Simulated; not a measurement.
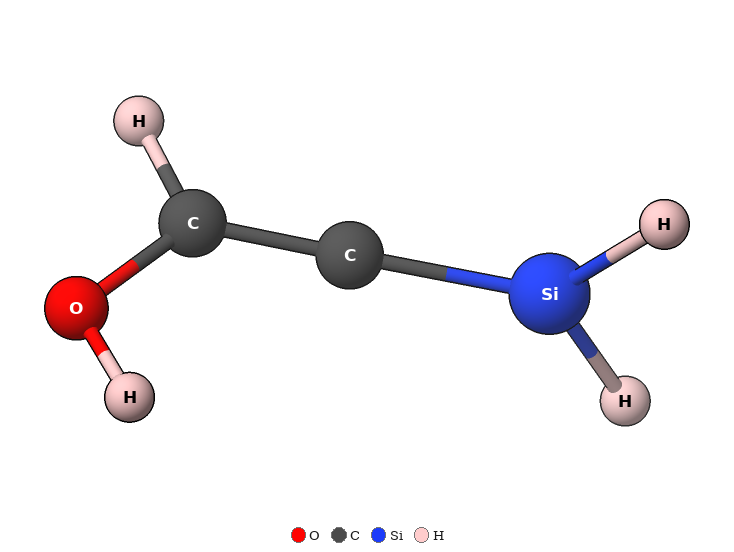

The computed structure is the end point of a PBE0-D4/def2-TZVP optimisation. No frequency run is at hand to confirm it as a minimum. Method: RKS PBE0-D4/def2-TZVPP.

**What is the HOMO energy (Kohn–Sham orbital)?**

−6.60 eV.

**Give the dispersion correction at this level.**

−11.8 kJ/mol.

**Give the LUMO energy (Kohn–Sham orbital) at this level.**

−1.36 eV.

The PBE0-D4/def2-TZVPP run behind this (8 atoms in its input) took 2.1 s of wall time on 2 threads of Arm Neoverse V2. The host was shared, so the time is rough. The program was a development build.
